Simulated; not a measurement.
```sh
dft run in.yaml --threads 2 --pin off --events-out ev --progress --plain --max-ram 4352MiB
```

```yaml
crystal:
  periodic: [false, false, false]
  atoms:
    - {symbol: O, position_ang: [1.367077, -0.865557, 0.070231]}
    - {symbol: Si, position_ang: [-1.846152, -0.097528, 1.211613]}
    - {symbol: I, position_ang: [-1.477603, 1.746353, -0.575566]}
    - {symbol: H, position_ang: [0.494151, -0.844463, 0.540929]}
    - {symbol: H, position_ang: [1.272672, -0.113362, -0.521414]}
basis:
  gaussian: {orbitals: "def2-TZVPPD.json"}
total_charge: -1
hamiltonian: {xc: r2scan, dispersion: d4}
```

What structure does this define?

Formula H2IOSi(-). Judged by distances it falls into 2 fragments: H2O, SiI. This geometry has Cs symmetry. All atoms lie on one plane. Coordination: 1 O bent.

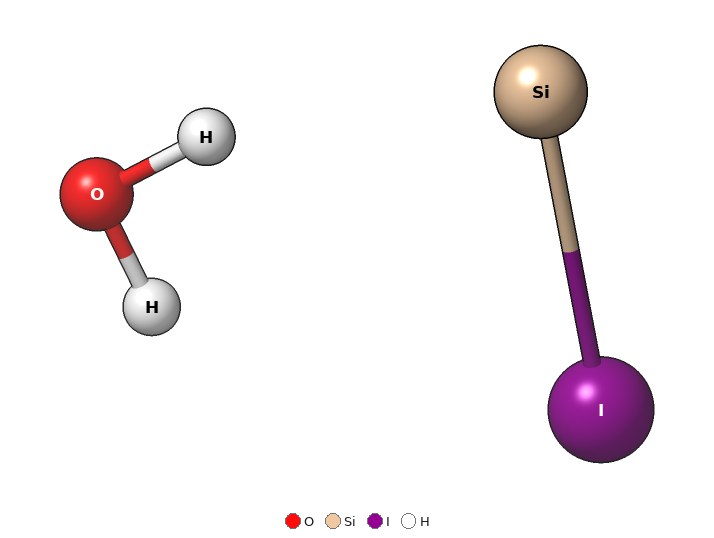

Time and hardware: the r2SCAN-D4/def2-TZVPPD run behind this (5 atoms in its input) took 12 s of wall time on 2 threads of Arm Neoverse V2. The host was shared, and the program was a development build.
